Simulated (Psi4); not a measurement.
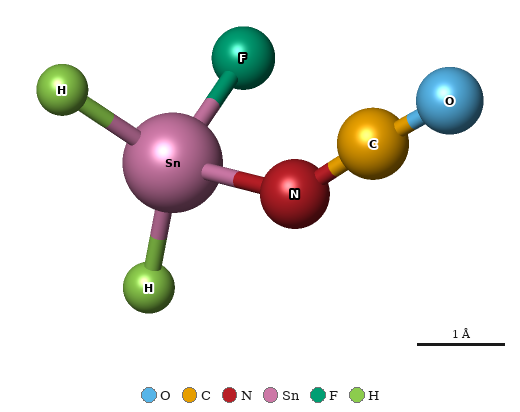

*The structure as given in the input (ball-and-stick view, seen at a tilt). Sticks mark near contacts.*

# CH₂FNOSn: excited-state calculation

- system: CH₂FNOSn, SMILES O=C=[N][SnH2][F]
- method: TDHF/def2-TZVP, RHF, core potentials def2 (Psi4 1.11)

The geometry comes from this level: PBE0-D4/def2-TZVP.

## Output
```
=> Loading Basis Set <=

    Name: DEF2-TZVP
    Role: ORBITAL
    Keyword: BASIS

    !!!  WARNING: ECP capability is in beta. Please check occupations closely.  !!!

         ---------------------------------------------------------
                                   SCF
                              RHF Reference
                        1 Threads,   1525 MiB Core
         ---------------------------------------------------------

  ==> Geometry <==

    Molecular point group: c1
    Full point group: C1

    Geometry (in Angstrom), charge = 0, multiplicity = 1:

       Center              X                  Y                   Z               Mass
    ------------   -----------------  -----------------  -----------------  -----------------
         O           -0.211129645108    -3.270221189341    -0.956913013533    15.994914619570
         C           -0.110929645108    -2.307721189341    -0.309113013533    12.000000000000
         N           -0.010329645108    -1.359121189341     0.424086986467    14.003074004430
         SN           0.167970354892     0.630678810659     0.293186986467   119.902201630000
         F           -0.866529645108     1.109078810659    -1.245413013533    18.998403162730
         H           -0.608029645108     1.295178810659     1.639886986467     1.007825032230
         H            1.774370354892     1.027578810659    -0.068513013533     1.007825032230

  Running in c1 symmetry.

  Rotational constants: A =      0.22829  B =      0.04821  C =      0.04097 [cm^-1]
  Rotational constants: A =   6843.91153  B =   1445.40056  C =   1228.10265 [MHz]
  Nuclear repulsion =  244.264027025863868

  Charge       = 0
  Multiplicity = 1
  Electrons    = 54
  Nalpha       = 27
  Nbeta        = 27

  ==> Algorithm <==

  SCF Algorithm Type is DF.
  DIIS enabled.
  MOM disabled.
  Fractional occupation disabled.
  Guess Type is SAD.
  Energy threshold   = 1.00e-06
  Density threshold  = 1.00e-06
  Integral threshold = 1.00e-12

  ==> Primary Basis <==

  Basis Set: DEF2-TZVP
    Blend: DEF2-TZVP
    Number of shells: 68
    Number of basis functions: 186
    Number of Cartesian functions: 215
    Spherical Harmonics?: true
    Max angular momentum: 3

  Core potential: DEF2-TZVP
    Number of shells: 4
    Number of ECP primitives: 18
    Number of ECP core electrons: 28
    Max angular momentum: 3

   => Loading Basis Set <=

    Name: (DEF2-TZVP AUX)
    Role: JKFIT
    Keyword: DF_BASIS_SCF

  ==> Integral Setup <==

  DFHelper Memory: AOs need 0.144 GiB; user supplied 1.118 GiB.
  SCF_SUBTYPE=INCORE selected. In-core MEM_DF algorithm will be used.
  Using in-core AOs.

  ==> MemDFJK: Density-Fitted J/K Matrices <==

    J tasked:                   Yes
    K tasked:                   Yes
    wK tasked:                   No
    Memory [MiB]:              1144
    Algorithm:                 Core
    Schwarz Cutoff:           1E-12
    Mask sparsity (%):       8.0530
    Fitting Condition:        1E-10

   => Auxiliary Basis Set <=

  Basis Set: (DEF2-TZVP AUX)
    Blend: DEF2-UNIVERSAL-JKFIT
    Number of shells: 158
    Number of basis functions: 560
    Number of Cartesian functions: 717
    Spherical Harmonics?: true
    Max angular momentum: 5

  Minimum eigenvalue in the overlap matrix is 1.8831643458E-04.
  Reciprocal condition number of the overlap matrix is 3.0817907906E-05.
    Using symmetric orthogonalization.

  ==> Pre-Iterations <==

  SCF Guess: Superposition of Atomic Densities via on-the-fly atomic UHF (no occupation information).

 WARNING: Atomic UHF is not converging! Try casting from a smaller basis or call Rob at CCMST.
   -------------------------
    Irrep   Nso     Nmo
   -------------------------
     A        186     186
   -------------------------
    Total     186     186
   -------------------------

  ==> Iterations <==

                           Total Energy        Delta E     RMS |[F,P]|

   @DF-RHF iter SAD:  -478.70494704547224   -4.78705e+02   0.00000e+00
   @DF-RHF iter   1:  -481.12208803770511   -2.41714e+00   3.88126e-03 DIIS/ADIIS
   @DF-RHF iter   2:  -481.22338836402287   -1.01300e-01   2.62940e-03 DIIS/ADIIS
   @DF-RHF iter   3:  -481.30135743908073   -7.79691e-02   2.36693e-04 DIIS/ADIIS
   @DF-RHF iter   4:  -481.30212264140027   -7.65202e-04   9.55300e-05 DIIS
   @DF-RHF iter   5:  -481.30226960736655   -1.46966e-04   3.37752e-05 DIIS
   @DF-RHF iter   6:  -481.30229290159093   -2.32942e-05   1.06444e-05 DIIS
   @DF-RHF iter   7:  -481.30229677495743   -3.87337e-06   2.69510e-06 DIIS
   @DF-RHF iter   8:  -481.30229720024442   -4.25287e-07   1.14967e-06 DIIS
   @DF-RHF iter   9:  -481.30229726752282   -6.72784e-08   5.54072e-07 DIIS
  Energy and wave function converged.

  ==> Post-Iterations <==

    Orbital Energies [Eh]
    ---------------------

    Doubly Occupied:

       1A    -26.250078     2A    -20.604923     3A    -15.580539
       4A    -11.397726     5A     -5.920709     6A     -4.112766
       7A     -4.111693     8A     -4.109445     9A     -1.541345
      10A     -1.462926    11A     -1.389753    12A     -1.379997
      13A     -1.377322    14A     -1.375365    15A     -1.367478
      16A     -1.236254    17A     -0.779210    18A     -0.723828
      19A     -0.649896    20A     -0.647877    21A     -0.644872
      22A     -0.619752    23A     -0.613854    24A     -0.560065
      25A     -0.504337    26A     -0.456104    27A     -0.441296

    Virtual:

      28A      0.063610    29A      0.074034    30A      0.108253
      31A      0.123875    32A      0.159664    33A      0.185005
      34A      0.186086    35A      0.222181    36A      0.228376
      37A      0.246885    38A      0.290995    39A      0.305732
      40A      0.313771    41A      0.329915    42A      0.382616
      43A      0.387945    44A      0.400260    45A      0.445323
      46A      0.457114    47A      0.510194    48A      0.520731
      49A      0.562029    50A      0.587342    51A      0.607124
      52A      0.637973    53A      0.701767    54A      0.720299
      55A      0.742552    56A      0.752719    57A      0.785668
      58A      0.796023    59A      0.820895    60A      0.843606
      61A      0.858786    62A      0.871251    63A      0.881528
      64A      0.938002    65A      0.963990    66A      0.984076
      67A      1.008193    68A      1.018086    69A      1.084015
      70A      1.112781    71A      1.137711    72A      1.183506
      73A      1.216785    74A      1.223911    75A      1.240202
      76A      1.286257    77A      1.311112    78A      1.350044
      79A      1.367105    80A      1.453098    81A      1.470144
      82A      1.552807    83A      1.569206    84A      1.587207
      85A      1.676280    86A      1.692732    87A      1.762446
      88A      1.840199    89A      1.867683    90A      1.870706
      91A      1.936576    92A      1.959955    93A      1.972718
      94A      1.993310    95A      2.035385    96A      2.089350
      97A      2.279434    98A      2.288375    99A      2.294796
     100A      2.309456   101A      2.331409   102A      2.370809
     103A      2.437462   104A      2.450573   105A      2.528731
     106A      2.545770   107A      2.651851   108A      2.664743
     109A      2.665802   110A      2.725340   111A      2.744407
     112A      2.768356   113A      2.786392   114A      2.811201
     115A      2.839427   116A      2.884986   117A      2.887229
     118A      2.986119   119A      3.009185   120A      3.077295
     121A      3.086163   122A      3.173121   123A      3.217929
     124A      3.220163   125A      3.247521   126A      3.250832
     127A      3.309111   128A      3.409316   129A      3.510875
     130A      3.584095   131A      3.674201   132A      3.748796
     133A      3.769247   134A      3.885067   135A      3.927174
     136A      3.989977   137A      4.064402   138A      4.240635
     139A      4.324730   140A      4.334282   141A      4.463958
     142A      4.722419   143A      4.795911   144A      4.839374
     145A      5.073021   146A      5.097538   147A      5.115952
     148A      5.436145   149A      5.506337   150A      5.579722
     151A      5.579754   152A      5.799162   153A      5.917990
     154A      5.955539   155A      6.096546   156A      6.101360
     157A      6.242047   158A      6.815846   159A      6.818195
     160A      7.025956   161A      7.056716   162A      7.353390
     163A      7.357337   164A      7.430691   165A      7.435179
     166A      7.437995   167A      7.438895   168A      7.445692
     169A      7.450756   170A      7.462458   171A      7.624845
     172A      7.776070   173A      8.932860   174A      8.942698
     175A      9.087139   176A      9.096364   177A      9.342865
     178A     24.892593   179A     33.664223   180A     37.151358
     181A     37.513562   182A     37.532754   183A     37.717543
     184A     45.723676   185A     58.696952   186A    114.116509

    Final Occupation by Irrep:
              A
    DOCC [    27 ]
    NA   [    27 ]
    NB   [    27 ]

  @DF-RHF Final Energy:  -481.30229726752282

   => Energetics <=

    Nuclear Repulsion Energy =            244.2640270258638679
    One-Electron Energy =               -1231.4137633305315376
    Two-Electron Energy =                 505.8474390371447953
    Total Energy =                       -481.3022972675228175

Computation Completed

Properties will be evaluated at   0.000000,   0.000000,   0.000000 [a0]

Properties computed using the SCF density matrix

 Multipole Moments:

 ------------------------------------------------------------------------------------
     Multipole            Electronic (a.u.)      Nuclear  (a.u.)        Total (a.u.)
 ------------------------------------------------------------------------------------

 L = 1.  Multiply by 2.5417464519 to convert [e a0] to [Debye]
 Dipole X            :         10.8945760          -10.1364925            0.7580834
 Dipole Y            :         45.1327148          -44.1110157            1.0216992
 Dipole Z            :         19.4705259          -18.3843947            1.0861311
 Magnitude           :                                                    1.6727942

 ------------------------------------------------------------------------------------

	total time  =          4 seconds =       0.07 minutes

******************************************************************************************
**********                               WARNING                                **********
**********       The names of excited state variables changed between 1.5       **********
**********     and 1.6. For a quick solution, remove the symmetry specifier     **********
**********   from the variable name. For full details, see 'Notes on Psivars'   **********
**********                        in the documentation.                         **********
******************************************************************************************

         ---------------------------------------------------------
                         TDSCF excitation energies
         ---------------------------------------------------------

  ==> Options <==

     Residual threshold  : 1.0000e-04
     Initial guess       : denominators
     Reference           : RHF
     Solver type         : RPA (Hamiltonian)

  ==> Requested Excitations <==

      2 singlet states with A symmetry

  ==> Seeking the lowest 2 singlet states with A symmetry

                        Generalized Hamiltonian Solver

  ==> Options <==

    Max number of iterations        = 60
    Eigenvector tolerance           = 1.0000e-04
    Max number of expansion vectors = 400

  => Iterations <=
                              Max[D[value]]     Max[|R|]   # vectors
  HamiltonianSolver iter   1:   3.48126e-01  1.94676e-01      8
  HamiltonianSolver iter   2:   3.35516e-02  9.57439e-02     12
  HamiltonianSolver iter   3:   7.41495e-03  8.64280e-02     16
  HamiltonianSolver iter   4:   8.31309e-03  9.22050e-02     20
  HamiltonianSolver iter   5:   5.16766e-03  9.62987e-02     24
  HamiltonianSolver iter   6:   2.82271e-03  6.32461e-02     28
  HamiltonianSolver iter   7:   9.18354e-04  3.26628e-02     32
  HamiltonianSolver iter   8:   2.62316e-04  1.71395e-02     36
  HamiltonianSolver iter   9:   6.47980e-05  9.23956e-03     40
  HamiltonianSolver iter  10:   1.64310e-05  5.12743e-03     44
  HamiltonianSolver iter  11:   4.65649e-06  2.50983e-03     48
  HamiltonianSolver iter  12:   9.75765e-07  1.00266e-03     52
  HamiltonianSolver iter  13:   1.53509e-07  3.47122e-04     56
  HamiltonianSolver iter  14:   1.42467e-08  1.14958e-04     58
  HamiltonianSolver iter  15:   1.25776e-09  4.19353e-05     60      Converged

******************************************************************************************
**********                               WARNING                                **********
**********  Length-gauge rotatory strengths are **NOT** gauge-origin invariant  **********
******************************************************************************************

                                    Excitation Energy         Total Energy        Oscillator Strength             Rotatory Strength
     #   Sym: GS->ES (Trans)        au              eV              au          au (length)    au (velocity)    au (length)    au (velocity)
    ---- -------------------- --------------- --------------- --------------- --------------- --------------- --------------- ---------------
     1        A->A (1 A)       0.27902         7.59250        -481.02328       0.0027          0.0024          0.0002         -0.0000
     2        A->A (1 A)       0.29712         8.08506        -481.00518       0.0030          0.0033         -0.0235         -0.0246

Contributing excitations and de-excitations
Only contributions with abs(coeff) > 1.00e-01 will be printed:

Excited State    1 (1 A):   0.27902 au   163.30 nm f = 0.0027
  Sums of squares: Xssq =  1.010447e+00; Yssq =  1.044702e-02; Xssq - Yssq =  1.000000e+00
     25a  ->  33a     0.171350 ( 2.936%)
     26a  ->  33a     0.122065 ( 1.490%)
     27a  ->  28a     0.206467 ( 4.263%)
     27a  ->  29a    -0.379231 (14.382%)
     27a  ->  30a    -0.308015 ( 9.487%)
     27a  ->  32a     0.196435 ( 3.859%)
     27a  ->  33a     0.651312 (42.421%)
     27a  ->  36a    -0.254811 ( 6.493%)
     27a  ->  40a     0.189872 ( 3.605%)

Excited State    2 (1 A):   0.29712 au   153.35 nm f = 0.0030
  Sums of squares: Xssq =  1.007181e+00; Yssq =  7.181001e-03; Xssq - Yssq =  1.000000e+00
     25a  ->  37a     0.109023 ( 1.189%)
     26a  ->  28a     0.113025 ( 1.277%)
     26a  ->  29a    -0.269639 ( 7.271%)
     26a  ->  30a    -0.275032 ( 7.564%)
     26a  ->  32a     0.135835 ( 1.845%)
     26a  ->  33a     0.458515 (21.024%)
     26a  ->  34a     0.161351 ( 2.603%)
     26a  ->  36a    -0.196017 ( 3.842%)
     26a  ->  40a     0.123359 ( 1.522%)
     27a  ->  28a    -0.398445 (15.876%)
     27a  ->  30a    -0.122943 ( 1.511%)
     27a  ->  33a    -0.130963 ( 1.715%)
     27a  ->  34a     0.364313 (13.272%)
     27a  ->  35a    -0.189574 ( 3.594%)
     27a  ->  37a     0.258606 ( 6.688%)

******************************************************************************************
**********                               WARNING                                **********
**********       The names of excited state variables changed between 1.5       **********
**********     and 1.6. For a quick solution, remove the symmetry specifier     **********
**********   from the variable name. For full details, see 'Notes on Psivars'   **********
**********                        in the documentation.                         **********
******************************************************************************************
```

## Standard output
```
root 1: 7.5925 eV  f = 0.0027  A
root 2: 8.0851 eV  f = 0.0030  A
E = -481.302297268
```

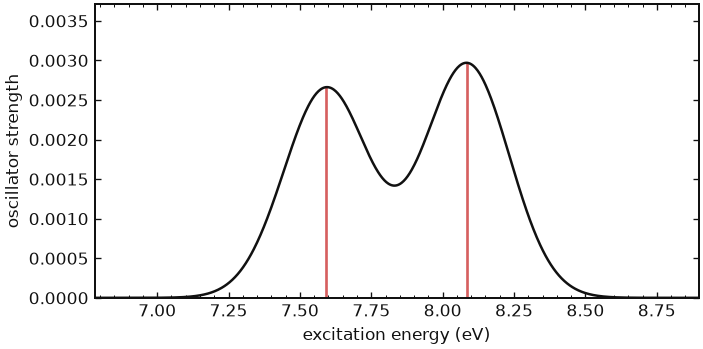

*Computed excitations as sticks (degenerate states added up, dark ones marked on the axis), with a Gaussian envelope of 0.35 eV full width at half maximum, scaled to the tallest.*

Of the 2 states the lowest lies at 7.59 eV (f = 0.003); the strongest line is at 8.09 eV, or 153 nm (f = 0.003).

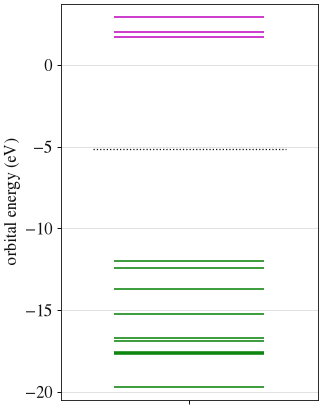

*Orbital energies near the frontier; the dotted line parts filled from empty levels, and levels within 0.02 eV of each other stand side by side.*

Highest filled −12.01 eV, lowest empty 1.73 eV, 13.74 eV apart.

This output came from the following input.

## The input (run.py)
```python
import psi4

psi4.set_memory(1600000000)
psi4.set_num_threads(1)
psi4.core.set_output_file('psi4.out', False)

geom = psi4.geometry("""
0 1
O     -0.221700    -2.869300    -0.931600
C     -0.121500    -1.906800    -0.283800
N     -0.020900    -0.958200     0.449400
Sn     0.157400     1.031600     0.318500
F     -0.877100     1.510000    -1.220100
H     -0.618600     1.696100     1.665200
H      1.763800     1.428500    -0.043200
units angstrom
symmetry c1
""")

psi4.set_options({
    'basis': 'def2-TZVP',
    'puream': True,
    'scf_type': 'df',
    'save_jk': True,
})

from psi4.driver.procrouting.response.scf_response import tdscf_excitations
E, wfn = psi4.energy('scf', return_wfn=True)
states = tdscf_excitations(wfn, states=2, tda=False)
for k, s in enumerate(states, 1):
    print(f"root {k}: {s['EXCITATION ENERGY'] * 27.211386:.4f} eV  f = {s['OSCILLATOR STRENGTH (LEN)']:.4f}  {s['SYMMETRY']}")
print('E =', round(E, 9))
```

Command:
```bash
python run.py
```

## Summary

| quantity | value |
| --- | --- |
| outcome | converged |
| total energy | −481.302297 hartree |
| basis functions | 186 |
| HOMO | −12.01 eV |
| LUMO | 1.73 eV |
| dipole moment | 4.25 D |
| lowest excitation | 7.59 eV |
| hardware | 1 thread of Intel Xeon @ 2.50GHz (Skylake/Cascade Lake), 16 GiB of memory available, shared host |
| wall time | 13 s |
| peak memory | 0.38 GiB |
